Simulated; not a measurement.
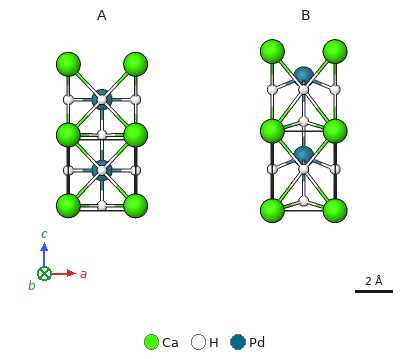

Two geometries of a crystal of CaH3Pd (built on the CeBPt3 type) (coarse preliminary run), drawn at one scale. One is the start of a relaxation, the other its converged end. Style: ball-and-stick. Shown: the cell of the calculation, repeated 1 × 1 × 2 with one cell outlined, along the b axis.

Computed with DFT PBE, scalar-relativistic, plane waves, PAW. Set-up: plane-wave cutoff 420 eV; k-point mesh 6 × 6 × 4; occupations gaussian; smearing width 0.1 eV; no spin polarisation; cell and atoms relaxed; force threshold 0.04 eV/Å; at most 70 steps.

Which geometry has the lower energy?

Structure A is the relaxed one. Case: CeBPt3 type (P4mm, No. 99). The energy falls by 1.343 eV per cell of the calculation in 5 accepted moves (6 points after the start). Largest force component: 2 eV/Å at the start, 0.0036 eV/Å at the end. Pressure: 8.48 GPa at the start and 0.07 GPa at the end. The SCF was repeated once at an unchanged geometry on a basis and grid sized afresh for the cell, which shifted the energy by 4.8 meV per cell of the calculation at most. The Pd atom moves most relative to the cell: 0.43 Å along −c. Largest moves by element: Pd 0.43 Å, Ca 0.26 Å, H 0.20 Å. The volume changes by +2.2 %, with a = b 3.416 → 3.662 Å (+7.2 %), c 4.330 → 3.852 Å (−11.0 %). Some distances before and after: H–Pd 2.424 → 1.927 Å, Ca–Pd 2.785 → 3.228 Å, Ca–Ca 3.416 → 3.662 Å, Ca–H 2.829 → 2.656 Å. Among the angles between lasting bonds that change: Pd–H–Pd 136.1° → 179.9°, H–Pd–H 136.1° → 179.9°, H–Ca–H 155.7° → 179.9°. The space group (tolerance 0.01 Å) goes from P4mm (No. 99) to P4/mmm (No. 123).

Cost: the PBE cell relaxation behind this (5 atoms in its input) needed 24 s (wall time) on one thread of Arm Neoverse V2, with a peak memory of 0.33 GiB. Launch command: `dft run input.yaml --threads 1 --pin off --max-ram 2560MiB --backend cpu --events-out ev --progress --plain --runs-dir out`. The host was shared with other jobs. The program was a development build.
